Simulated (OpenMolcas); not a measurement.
# Run report: AlH3 (charge −1), single-point calculation

The run: single-point calculation of AlH3, charge −1, multiplicity 2. Method and program: NEVPT2/pcseg-0 (OpenMolcas 26.06).

A bond length was changed on purpose from its optimised value.

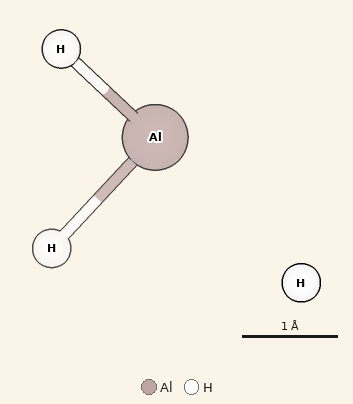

The structure (ball-and-stick view, seen at a tilt). Sticks mark near contacts. Bond lengths as drawn: Al–H 1.68 to 1.69 Å.

**Input file**
```
&GATEWAY
BasLib
$CurrDir
Coord
4
bohr
Al    -2.00557389     2.25074318     0.35539890
H     -0.80941505     2.81524217     3.24989241
H     -4.25255274     0.09794828     1.03146732
H      1.96389788    -0.99316446    -1.82866907
Basis
pcseg-0
Group
NoSym
&SEWARD
&RASSCF
FileOrb
$CurrDir/step2.RasOrb
Spin
2
Nactel
7 0 0
Inactive
5
Ras2
7
OrbListing
Nothing
&CASPT2
SC-NEVPT2
Frozen
5
```

Machine: 1 thread of Arm Neoverse V2, 24 GiB of memory available, shared host.

Command:
```bash
export MOLCAS_MEM=1860
pymolcas step5.inp > step5.log
```

**Log**
```
--- Start Module: gateway ---

                                              &GATEWAY

                       available to each process: 1.9 GB of memory, 1 thread

 Basis Set     1 Label: AL.PCSEG-0
 Basis set is read from library:.
 basistype.tbl is not found

 Basis Set     2 Label: H.PCSEG-0
 Basis set is read from library:.
 basistype.tbl is not found

++    Symmetry information:
      ---------------------

                    Character Table for C1

                             E
                    a        1  x, y, xy, Rz, z, xz, Ry, yz, Rx, I
--

++    Basis set information:
      ----------------------

      Basis set label: AL.PCSEG-0.........

      Electronic valence basis set:
      ------------------
      Associated Effective Charge  13.000000 au
      Associated Actual Charge     13.000000 au
      Nuclear Model: Point charge

      Shell  nPrim  nBasis  Cartesian Spherical Contaminant
         s       9       4        X
         p       6       3        X

      Basis set label: H.PCSEG-0.........

      Electronic valence basis set:
      ------------------
      Associated Effective Charge   1.000000 au
      Associated Actual Charge      1.000000 au
      Nuclear Model: Point charge

      Shell  nPrim  nBasis  Cartesian Spherical Contaminant
         s       3       2        X
--

++    Molecular structure info:
      -------------------------

                    ************************************************
                    **** Cartesian Coordinates / bohr, angstrom ****
                    ************************************************

     Center  Label                x              y              z                     x              y              z
        1      AL1             -2.005574       2.250743       0.355399             -1.061304       1.191042       0.188069
        2      H2              -0.809415       2.815242       3.249892             -0.428324       1.489762       1.719769
        3      H3              -4.252553       0.097948       1.031467             -2.250354       0.051832       0.545829
        4      H4               1.963898      -0.993164      -1.828669              1.039250      -0.525560      -0.967690

                    ***************************************
                    *    InterNuclear Distances / bohr    *
                    ***************************************

               1 AL1           2 H2            3 H3            4 H4
    1 AL1      0.000000
    2 H2       3.182381        0.000000
    3 H3       3.184416        4.915312        0.000000
    4 H4       5.572234        6.927266        6.929298        0.000000

                    *******************************************
                    *    InterNuclear Distances / angstrom    *
                    *******************************************

               1 AL1           2 H2            3 H3            4 H4
    1 AL1      0.000000
    2 H2       1.684043        0.000000
    3 H3       1.685121        2.601071        0.000000
    4 H4       2.948699        3.665751        3.666826        0.000000
--

            Nuclear Potential Energy             10.99248616 au

--- Stop Module: gateway /rc=_RC_ALL_IS_WELL_ ---

--- Start Module: seward ---

                                              &SEWARD

                       available to each process: 1.9 GB of memory, 1 thread

               SEWARD will generate:
                  Multipole Moment integrals up to order  2
                  Kinetic Energy integrals
                  Nuclear Attraction integrals (point charge)
                  One-Electron Hamiltonian integrals
                  Velocity integrals
                  Orbital angular momentum around ( -1.9075   2.0884   0.4020 )
                  Velocity quadrupole around ( -1.9075   2.0884   0.4020 )
                  Two-Electron Repulsion integrals

                   Integrals are discarded if absolute value <: 1.00E-14
                   Integral cutoff threshold is set to       <: 1.00E-16

            Nuclear Potential Energy             10.99248616 au

      Basis set specifications :
      Symmetry species         a
      Basis functions           19

--- Stop Module: seward /rc=_RC_ALL_IS_WELL_ ---

--- Start Module: rasscf ---

                                              &RASSCF

                       available to each process: 1.9 GB of memory, 1 thread

      Header of the ONEINT file:
      --------------------------

      OrdInt status: non-squared

      Cartesian coordinates in angstrom:
      -----------------------------------------------------
      No.  Label        X            Y            Z
      -----------------------------------------------------
       1   AL1       -1.06130400   1.19104200   0.18806900
       2   H2        -0.42832400   1.48976200   1.71976900
       3   H3        -2.25035400   0.05183200   0.54582900
       4   H4         1.03925000  -0.52556000  -0.96769000
      -----------------------------------------------------
      Nuclear repulsion energy =   10.99248616

++    Wave function specifications:
      -----------------------------

      Number of closed shell electrons          10
      Number of electrons in active shells       7
      Max number of holes in RAS1 space          0
      Max nr of electrons in RAS3 space          0
      Number of inactive orbitals                5
      Number of active orbitals                  7
      Number of secondary orbitals               7
      Spin quantum number                      0.5
      State symmetry                             1
--

++    Orbital specifications:
      -----------------------

      Symmetry species                           1
                                                 a
      Frozen orbitals                            0
      Inactive orbitals                          5
      Active orbitals                            7
      RAS1 orbitals                              0
      RAS2 orbitals                              7
      RAS3 orbitals                              0
      Secondary orbitals                         7
      Deleted orbitals                           0
      Number of basis functions                 19
--

++    CI expansion specifications:
      ----------------------------

      Number of CSFs                           784
      Number of determinants                  1225
      Number of root(s) required                 1
      Root chosen for geometry opt.              1
      CI root used                               1

      highest root included in the CI            1
      max. size of the explicit Hamiltonian    200
--

++    Optimization specifications:
      ----------------------------

      RASSCF algorithm: Conventional
      Maximum number of macro iterations       200
      Maximum number of SX iterations          100
      Threshold for RASSCF energy            1.000E-08
      Threshold for max MO rotation          1.000E-01
      Threshold for max BLB element          1.000E-04
      Level shift parameter                  5.000E-01
      Make Quasi-Newton update
--

      The MO-coefficients are taken from the file:
      step2.RasOrb
      Title: RASSCF average (pseudo-natural) orbitals

      Total molecular charge   -1.00

      ************************************************************************************************************************
      *                                            Wave function control section                                             *
      ************************************************************************************************************************

                                         RASSCF iterations: Energy and convergence statistics
                                         ----------------------------------------------------

          iter iter root      energy       change     param      element    value   shift minimum  type update hh:mm:ss
 Nr of preliminary CI iterations:   4
        1   1    4    1  -243.27442180    0.00E+00  -4.22E-04    8  19 1  2.34E-04*  0.12   0.00    SX    NO    0:00:00
        2   1    4    1  -243.27442192   -1.23E-07* -1.29E-04    8  19 1  2.97E-05   0.12   0.00    SX    NO    0:00:00
        3   1    3    1  -243.27442193   -1.09E-08* -4.45E-05    8  13 1 -1.25E-05   0.12   0.00    SX    NO    0:00:00
        4   5    4    1  -243.27442362   -1.69E-06*  2.39E-04    8  19 1 -1.21E-04*  0.12   0.00    SX    NO    0:00:00
        5   3    4    1  -243.27442366   -4.15E-08*  3.09E-04    8  19 1 -5.99E-05   0.12   2.29    LS   YES    0:00:00
        6   3    4    1  -243.27442368   -1.93E-08*  5.85E-05    8  15 1  3.36E-05   0.12   1.00    QN   YES    0:00:00
        7   1    3    1  -243.27442368   -3.21E-09  -4.43E-05    8  19 1  1.55E-05   0.12   1.34    QN   YES    0:00:00
      Convergence after  7 iterations
        8   1    3    1  -243.27442368   -5.82E-10  -4.43E-05    8  19 1 -6.78E-06   0.12   1.34    QN   YES    0:00:00

      ************************************************************************************************************************
                                                      Wave function printout:
                       occupation of active orbitals, and spin coupling of open shells (u,d: Spin up or down)
      ************************************************************************************************************************

      Note: transformation to natural orbitals
      has been made, which may change the order of the CSFs.

      printout of CI-coefficients larger than  0.05 for root  1
      energy=    -243.274424
      conf/sym  1111111     Coeff  Weight
             1  222u000   0.95592 0.91378
            17  2202u00   0.11055 0.01222
            53  22u0200  -0.06560 0.00430
            80  220u200   0.19916 0.03967
           110  202u020   0.05983 0.00358
           115  202u002   0.05953 0.00354
           123  ud2u0ud  -0.07366 0.00543

      Natural orbitals and occupation numbers for root  1
      sym 1:   1.979328   1.967840   1.885623   1.009888   0.107012   0.023905   0.026405

      ************************************************************************************************************************
      *                                                    Final results                                                     *
      ************************************************************************************************************************

++    Final optimization conditions:
      ------------------------------

      Average CI energy                            -243.27442368
      RASSCF energy for state  1                   -243.27442368
      Super-CI energy                                -0.00000000
      RASSCF energy change                            0.00000000
      Max change in MO coefficients               1.406E-04
      Max non-diagonal density matrix element    -4.425E-05
      Maximum BLB matrix element                 -6.779E-06
      (orbital pair   8,  19 in symmetry   1)
      Norm of electronic gradient            1.171E-05
--

      Final state energy(ies):
      ------------------------

::    RASSCF root number  1 Total energy:   -243.27442368
      Von Neumann Entropy (Root   1) =  1.00050

      Mulliken population analysis for root number:  1
      -----------------------------------------------

++    Molecular charges:
      ------------------

      Mulliken charges per centre
      ---------------------------

                AL1     H2      H3      H4
      Total   12.9025  1.3607  1.3607  1.3761

      N-E      0.0975 -0.3607 -0.3607 -0.3761

      Total electronic charge=   17.000000

      Total            charge=   -1.000000
--

      Expectation values of various properties for root number:  1
      -----------------------------------------------------------

++    Molecular properties:
      ---------------------

      Charge (e):
                      =   -1.0000
      Dipole Moment (debye):
      Origin of the operator (angstrom)=   -1.0094    1.1052    0.2127
                   X= -3.1217E+00               Y=  3.5436E+00               Z=  5.0826E-01           Total=  4.7498E+00
      Center of Charge (angstrom)
                     X=   -0.35950408               Y=    0.36740270               Z=    0.10689617
      Quadrupole Moment (debye*angstrom):
      Origin of the operator (angstrom)=   -1.0094    1.1052    0.2127
                  XX= -3.1229E+01              XY=  3.3843E+00              XZ=  3.3863E+00              YY= -2.8059E+01
                  YZ= -3.1812E+00              ZZ= -2.7721E+01
      In traceless form (debye*angstrom)
                  XX= -3.3394E+00              XY=  5.0765E+00              XZ=  5.0795E+00              YY=  1.4161E+00
                  YZ= -4.7718E+00              ZZ=  1.9233E+00
--

      Mulliken spin population analysis for root number:  1
      ---------------------------------------------------

++    Molecular charges:
      ------------------

      Mulliken spin population per centre
      ---------------------------

                AL1     H2      H3      H4
      Total    0.8761  0.0323  0.0323  0.0593

      Total electronic spin=    1.000000
--

      Average orbitals are written to the RASORB file
      Natural orbitals for root   1 are written to the RASORB.1 file
      Spin density orbitals for root   1 are written to the SPDORB.1 file

--- Stop Module: rasscf /rc=_RC_ALL_IS_WELL_ ---

--- Start Module: caspt2 ---

                                              &CASPT2

                       available to each process: 1.9 GB of memory, 1 thread

 ###############################################################################
 ###    WARNING: User changed nr of frozen orbitals.                         ###
 ###############################################################################

++    Wave function specifications:
      -----------------------------

      Number of closed shell electrons           0
      Number of electrons in active shells       7
      Max number of holes in RAS1 space          0
      Max number of electrons in RAS3 space      0
      Number of inactive orbitals                0
      Number of active orbitals                  7
      Number of secondary orbitals               7
      Spin quantum number                      0.5
      State symmetry                             1
      Number of CSFs                           784
      Number of CASSCF root(s) available         1
      NEVPT2 state passed to geometry opt.       1
      A file JOBMIX will be created
      This is a CASSCF or RASSCF reference function
--

++    Orbital specifications:
      -----------------------

      Symmetry species                           1
                                                 a
      Frozen orbitals                            5
      Inactive orbitals                          0
      Active orbitals                            7
      Secondary orbitals                         7
      Deleted orbitals                           0
      Number of basis functions                 19
--

++    NEVPT2 specifications:
      ----------------------

      Type of calculation                        SS-NEVPT2
      Internal contraction for energies          partially and strongly contracted
                                                 (PC-NEVPT2 and SC-NEVPT2)
      Denominator threshold for SC-NEVPT2        1.00E-09
      Fock operator                              state-specific
      0th-order Hamiltonian                      DYALL
      IPEA shift                                 0.00
      Real shift                                 0.00
      Imaginary shift                            0.00
      The input orbitals will be transformed to quasi-canonical
--

--------------------------------------------------------------------------------
 Estimated memory requirements:
  POLY3 :                   320654
  RHS:                      314190
  SIGMA :                   259604
  PRPCTL:                        0
 Available workspace:    232481720

++ NEVPT2 computation for group   1

********************************************************************************
 Multi-State initialization phase begins for group   1
--------------------------------------------------------------------------------
********************************************************************************
 Compute H0 matrices for state    1
--------------------------------------------------------------------------------
--------------------------------------------------------------------------------
 H0 matrices have been computed.

********************************************************************************
  NEVPT2 EQUATION SOLUTION
--------------------------------------------------------------------------------

  Total nr of NEVPT2 parameters:
   Before reduction:        3626
   After  reduction:        3626

 Variance of |WF0>:       0.0224953874
-----------------------------------------------------------------------------------------------------------------------------

  FINAL PC-NEVPT2 RESULT:

      Reference energy:        -243.2744236840
      E2 (Non-variational):      -0.0109812315
      E2 (Variational):          -0.0109812315
      Total energy:            -243.2854049155
      Residual norm:              0.0000000000
      Reference weight:           0.99406

      Contributions to the PC-NEVPT2 correlation energy
      Active & Virtual Only:         -0.0109812315
      One Inactive Excited:           0.0000000000
      Two Inactive Excited:           0.0000000000

  FINAL SC-NEVPT2 RESULT:

      Reference energy:        -243.2744236840
      E2 (Non-variational):      -0.0107557985
      E2 (Variational):          -0.0107557985
      Total energy:            -243.2851794826
      Residual norm:              0.0000000000
      Reference weight:           0.99453

      Contributions to the SC-NEVPT2 correlation energy
      Active & Virtual only:         -0.0107557985
      One Inactive Excited:           0.0000000000
      Two Inactive Excited:           0.0000000000

   (Skip denominator check etc. with SC-NEVPT2 wavefunction)

   (Skipping property calculation,
    use PROP keyword to activate)
--

  Total SC-NEVPT2 energies:
::    SC-NEVPT2 Root  1     Total energy:   -243.28517948

  A NEW JOBIPH FILE NAMED 'JOBMIX' IS PREPARED.
********************************************************************************
--- Stop Module: caspt2 /rc=_RC_ALL_IS_WELL_ ---

.##################.
.# Happy landing! #.
.##################.

    Timing: Wall=1.73 User=1.48 System=0.24
```

**Summary**

```csv
quantity,value
outcome,converged
total energy,−243.285179 hartree
basis functions,19
wall time,1.9 s
peak memory,0.37 GiB
```
